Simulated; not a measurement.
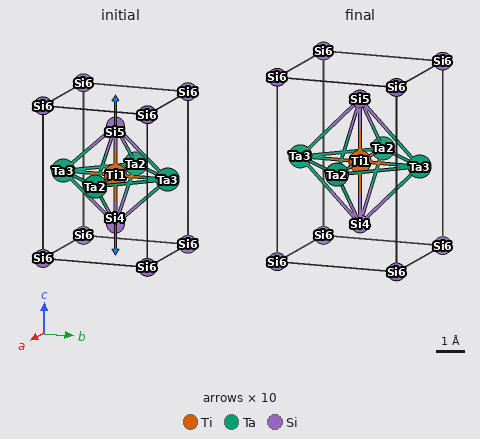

The structure of crystalline Ta₂TiSi₃ (a generated structure, set up in P4/mmm) (coarse preliminary run) before (left) and after (right) a relaxation, at one scale. The blue arrows give the displacements (the part carried along by the change of the cell is left out), magnified 10 times.

Style: ball-and-stick. Shown: the cell of the calculation, slightly off an axis.

These are results of DFT PBE, scalar-relativistic, plane waves, PAW, not measurements.

The input:
```yaml
crystal:
  lattice:
    - [4.02052062, 0.0, 0.0]
    - [0.0, 4.02052062, 0.0]
    - [0.0, 0.0, 5.61781077]
  atoms:
    - { symbol: Ti, position: [0.5, 0.5, 0.5] }
    - { symbol: Ta, position: [0.0, 0.5, 0.5] }
    - { symbol: Ta, position: [0.5, 0.0, 0.5] }
    - { symbol: Si, position: [0.5, 0.5, 0.17848061] }
    - { symbol: Si, position: [0.5, 0.5, 0.82151939] }
    - { symbol: Si, position: [0.0, 0.0, 0.0] }
basis:
  ecutwfc: 420
kpoints:
  mp_grid: { grid: [4, 4, 4] }
hamiltonian:
  xc: pbe
scf:
  occupations: { method: gaussian, width: 0.1 }
  lower_state_search: "off"
output:
  forces: true
  stress: true
  eigenvalues: true
relax:
  adjacent_minimum: "off"
  f_tol: 0.04
  max_steps: 70
  cell: { stress_tol: 0.4 }
```

Run as
```bash
dft run input.yaml --threads 1 --pin off --max-ram 2560MiB --backend cpu --events-out ev --progress --plain --runs-dir out
```

### Summarise the run.

The largest moves relative to the cell, 0.12 Å, are those of Si4 and Si5. Si5 goes along +c. Ta and Ti stay in place. The drawn cell changes as follows: a = b 4.021 → 4.590 Å (+14.2 %), c 5.618 → 6.786 Å (+20.8 %); the volume changes by +57.4 %. Among the contacts that change: Ta2–Si4 2.703 → 3.248 Å, Ti1–Si4 1.806 → 2.299 Å, Si4–Si6 3.015 → 3.425 Å, Ta2–Ta3 2.843 → 3.246 Å. Bond angles that change, for instance: Ta2–Si4–Ta2 96.1° → 89.9°, Ta2–Si4–Ta3 63.5° → 59.9°, Ta2–Si4–Si5 131.9° → 135.0°. The space group stays P4/mmm (No. 123). Over 6 accepted moves (8 points after the start) the energy falls by 1784 meV per atom. The largest force component goes from 8.6 to 0.0055 eV/Å. Pressure: 85.49 GPa at the start and 0.11 GPa at the end. At 2 points the geometry stayed and the basis and grid were re-selected for the new cell (energy shift of 19.3 meV per atom at most each time).

Limits of the set-up: the k-point mesh may be coarse for a cell with partly filled bands.

The PBE cell relaxation behind this (6 atoms in its input) took 39 s (wall time) on one thread of Arm Neoverse V1, with a peak memory of 0.42 GiB. The host was shared with other jobs. The program was a development build.
